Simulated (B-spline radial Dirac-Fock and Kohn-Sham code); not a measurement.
Po⁵⁺ ([Xe] 4f14 5d10 6s1). Method: Dirac–Fock ΔSCF energies in intermediate coupling of the two holes, Coulomb rates, valence shells as spectators (computed with a B-spline radial atomic code).

Predict the main features of the following plot. The Auger multiplet of an N5 hole with both final holes in O23, lines labelled by the leading pair of holes and J, broadened by 1.0 eV full width. Kinetic energies count from the vacuum level; very weak lines are left out. Lines are named by their largest jj component, which in light atoms can differ from the customary names.

The strongest line is N5-O2O3 J=2 at 148.2 eV (74 % of the multiplet), followed by N5-O3O3 J=2 at 177.4 eV (20 %), N5-O2O2 J=0 at 119.5 eV (4.8 %), N5-O2O3 J=1 at 150.6 eV (0.81 %). The lines shown span 119.5 eV to 177.4 eV.

The result:

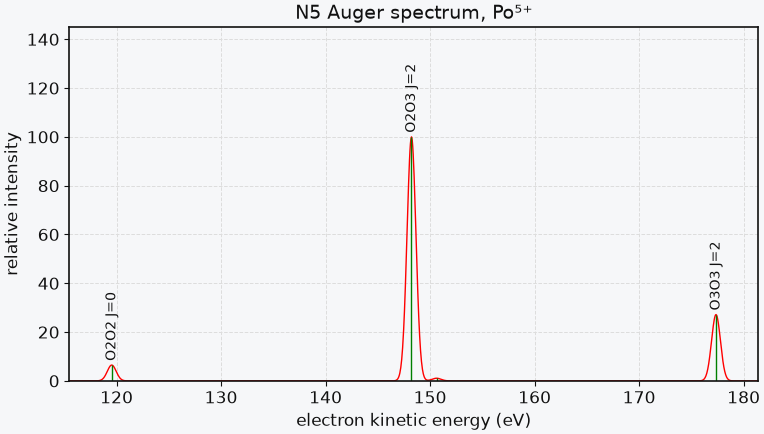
